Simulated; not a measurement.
Run report: GaHF, geometry relaxation

System: GaHF, multiplicity 2.
Method: PBE0/def2-SVP, UKS.

Figures and captions count atoms from 1; the log counts them from 0 in places.

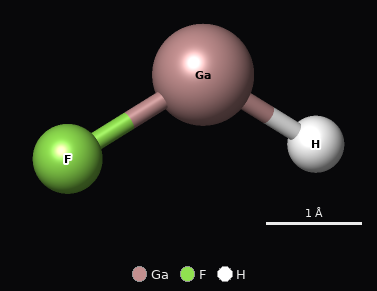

Fig. 1: The starting structure (ball-and-stick view, seen at a tilt). Sticks mark near contacts. Bond lengths as drawn: F–Ga 1.74 Å and Ga–H 1.54 Å.

### Input file
```yaml
crystal:
  periodic: [false, false, false]
  atoms:
    - {symbol: Ga, position_ang: [-0.259700, 0.519000, -0.345500]}
    - {symbol: F, position_ang: [-1.724700, -0.053500, -1.092600]}
    - {symbol: H, position_ang: [0.179200, 1.982700, -0.525600]}
basis:
  gaussian: {orbitals: def2-SVP}
magnetization: {spin_polarized: true, initial_magnetization: 1}
hamiltonian: {xc: pbe0}
relax: {}
```

Launch command:
```bash
dft run run.yaml --threads 1 --pin off --max-ram 3480MiB --events-out events.jsonl --progress --plain --runs-dir runs
```

### What the program printed
```
The last accepted step is kept in runs//last_step.txt (removed where the run ends without a failure and the disk answers)
Functional definition: PBE0
  name "PBE0"
  parameter a = 0.25
  parameter kappa = 0.804
  parameter beta = 0.06672455060314922
  exchange = (1 - a)*pbe_x(kappa = kappa, mu = beta*pi^2/3) + a*exact_x
  correlation = pbe_c(beta = beta)
532 factors; integrals over basis functions are off by at most 3.5e-4 eV
mean field evaluation 1: about -55090.0347 eV, gradient 2.7e1 eV
mean field evaluation 2: about -55079.2482 eV, gradient 6.3e1 eV
mean field evaluation 4: about -55092.4536 eV, gradient 2.6e0 eV
mean field evaluation 8: about -55092.4729 eV, gradient 7.1e-2 eV
mean field evaluation 16: about -55092.4730 eV, gradient 5.5e-5 eV
mean field -55092.47301240 eV, -2024.6110401864 hartree, gradient 5.5e-5 eV, S^2 0.753662; 0 other end points of the search recorded, 0 dependent functions left out
the calculation of the forces begins
reference -55092.47303706 eV, -2024.6110410924 hartree; 21, 20 occupied and 30, 31 virtual orbitals, 532 factors
relax step   1: F+E_penalty+E_count = -55092.47301240 eV  Δ(F+E_penalty+E_count) = +0.000e0 eV  max|allowed force component| = 9.421e-1 eV/Å  Δτ_max = 0.0000 Å  (28 SCF iters, accepted)
these checks for a lower state are left out or cut short: starts, cluster_reference, orbital_swaps, neighbouring_geometries, increment
532 factors; integrals over basis functions are off by at most 3.7e-4 eV
mean field -55092.52234600 eV, -2024.6128531627 hartree, gradient 7.6e-5 eV, S^2 0.754496; 0 other end points of the search recorded, 0 dependent functions left out
the calculation of the forces begins
reference -55092.52237038 eV, -2024.6128540588 hartree; 21, 20 occupied and 30, 31 virtual orbitals, 532 factors
relax step   2: F+E_penalty+E_count = -55092.52234600 eV  Δ(F+E_penalty+E_count) = -4.933e-2 eV  max|allowed force component| = 2.633e-1 eV/Å  Δτ_max = 0.0527 Å  (28 SCF iters, accepted)
these checks for a lower state are left out or cut short: starts, cluster_reference, orbital_swaps, neighbouring_geometries, increment
532 factors; integrals over basis functions are off by at most 3.8e-4 eV
mean field -55092.52747941 eV, -2024.6130418121 hartree, gradient 7.5e-5 eV, S^2 0.754943; 0 other end points of the search recorded, 0 dependent functions left out
the calculation of the forces begins
reference -55092.52750371 eV, -2024.6130427050 hartree; 21, 20 occupied and 30, 31 virtual orbitals, 532 factors
relax step   3: F+E_penalty+E_count = -55092.52747941 eV  Δ(F+E_penalty+E_count) = -5.133e-3 eV  max|allowed force component| = 1.904e-2 eV/Å  Δτ_max = 0.0190 Å  (29 SCF iters, accepted)
these checks for a lower state are left out or cut short: starts, cluster_reference, orbital_swaps, neighbouring_geometries, increment
532 factors; integrals over basis functions are off by at most 3.8e-4 eV
mean field evaluation 32: about -55092.5275 eV, gradient 1.9e-4 eV
mean field -55092.52754253 eV, -2024.6130441315 hartree, gradient 2.6e-5 eV, S^2 0.754955; 0 other end points of the search recorded, 0 dependent functions left out
the calculation of the forces begins
reference -55092.52756683 eV, -2024.6130450245 hartree; 21, 20 occupied and 30, 31 virtual orbitals, 532 factors
relax step   4: F+E_penalty+E_count = -55092.52754253 eV  Δ(F+E_penalty+E_count) = -6.311e-5 eV  max|allowed force component| = 4.262e-3 eV/Å  Δτ_max = 0.0051 Å  (25 SCF iters, accepted)
```

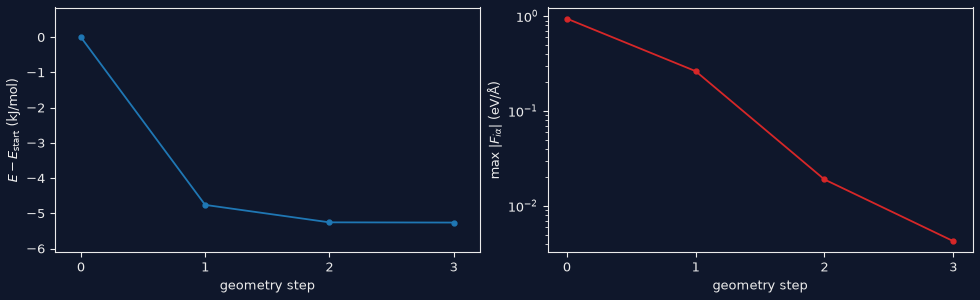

Fig. 2: Progress of the relaxation, step by step (the first geometry is step 0 here and step 1 in the log).

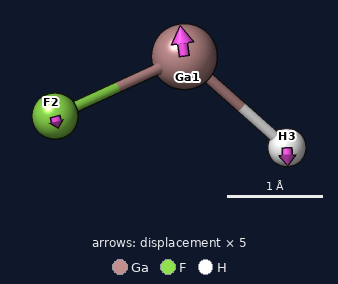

Fig. 3: The starting structure with the displacements as pink arrows, magnified 5 times (ball-and-stick view, seen at a tilt). The two geometries are laid on each other by the best rigid fit. The atom that moves furthest after the best rigid fit is Ga1 (0.068 Å). By element the largest moves are Ga 0.068 Å, H 0.041 Å, F 0.028 Å. Among the contacts that change: Ga1–H3 1.539 → 1.614 Å, Ga1–F2 1.741 → 1.765 Å. Among the angles that change: F2–Ga1–H3 120.2° → 114.3°. The energy falls by 5.26 kJ/mol in 3 geometry steps. The largest force component goes from 0.94 to 0.0043 eV/Å. (Atoms are counted from 1 in the order of the input.)

```
532 factors; integrals over basis functions are off by at most 3.8e-4 eV
mean field -55092.52754253 eV, -2024.6130441315 hartree, gradient 2.6e-5 eV, S^2 0.754955; 1 other end points of the search recorded, 0 dependent functions left out
the calculation of the forces begins
reference -55092.52756683 eV, -2024.6130450245 hartree; 21, 20 occupied and 30, 31 virtual orbitals, 532 factors
Total energy: -55092.52756683 eV, -2024.6130450245 hartree
Atom 0 at    -0.234150     0.464792    -0.312404 Å, force    -0.001248    -0.002991     0.000146 eV/Å
Atom 1 at    -1.732323    -0.028752    -1.105155 Å, force     0.004262     0.004197     0.001382 eV/Å
Atom 2 at     0.161273     2.012159    -0.546141 Å, force    -0.003014    -0.001207    -0.001528 eV/Å
Dipole moment:     0.368126     0.086556     0.205644 e Å
```

### Trajectory as extended XYZ (Å, eV, eV/Å), 4 frames, from step=1 to step=4
```
3
Properties=species:S:1:pos:R:3:forces:R:3 step=1 energy=-55092.47301
Ga   -0.2597    0.5190   -0.3455    0.3974  -0.8748   0.5247
F    -1.7247   -0.0535   -1.0926   -0.5372  -0.0673  -0.3185
H     0.1792    1.9827   -0.5256    0.1397   0.9421  -0.2062
3
Properties=species:S:1:pos:R:3:forces:R:3 step=2 energy=-55092.52235
Ga   -0.2397    0.4776   -0.3199    0.1979  -0.2058   0.1894
F    -1.7262   -0.0295   -1.1010   -0.2425  -0.0575  -0.1353
H     0.1607    2.0001   -0.5428    0.0446   0.2633  -0.0541
3
Properties=species:S:1:pos:R:3:forces:R:3 step=3 energy=-55092.52748
Ga   -0.2322    0.4628   -0.3105    0.0074   0.0033   0.0037
F    -1.7302   -0.0244   -1.1052   -0.0190  -0.0151  -0.0073
H     0.1572    2.0098   -0.5480    0.0116   0.0118   0.0036
3
Properties=species:S:1:pos:R:3:forces:R:3 step=4 energy=-55092.52754
Ga   -0.2341    0.4648   -0.3124   -0.0012  -0.0030   0.0001
F    -1.7323   -0.0288   -1.1052    0.0043   0.0042   0.0014
H     0.1613    2.0122   -0.5461   -0.0030  -0.0012  -0.0015
```

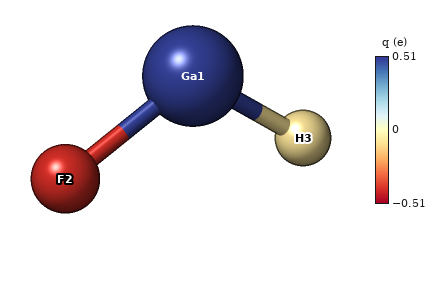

Fig. 4: Mulliken charges, as the colour of each atom (ball-and-stick view, seen at a tilt; atoms are numbered from 1 in the order of the input). By element: Ga +0.49, F −0.41 and H −0.08 e.

### Results in brief

- outcome: converged
- total energy: −2024.613045 hartree
- basis functions: 51
- largest force: 0.006 eV/Å
- ⟨S²⟩: 0.755
- SCF solution under orbital rotations: stable
- dipole moment: 2.07 D
- hardware: 1 thread of Arm Neoverse V1, 24 GiB of memory available, shared host
- wall time: 9.3 s
- peak memory: 0.12 GiB
